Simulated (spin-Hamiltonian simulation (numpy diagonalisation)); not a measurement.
# Zeeman diagram of V³⁺

Levels of a spin Hamiltonian for V³⁺ with the field along y. Spin S = 1; g = 1.9330, 1.9397 and 1.9081 along x, y and z; D = 133000 MHz; E = 13300 MHz.

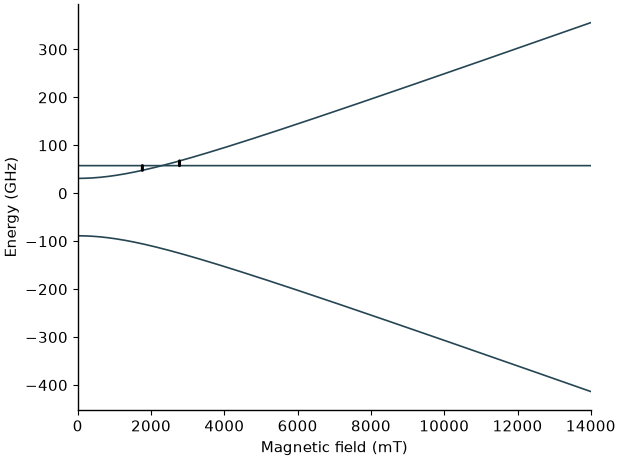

The diagram has 3 levels: 2S + 1 = 3 for the electron spin; the nucleus is left out. At zero field they fall into three groups between 0 and 146000 MHz above the lowest. The splitting is the zero-field splitting of the electron spin. Short strokes mark the allowed transitions at 9.8 GHz: 1763.9 mT and 2776.5 mT. Levels 2 and 3, counted from below, cross at 2298 mT.

Unless a measurement is named, the values are calculated.
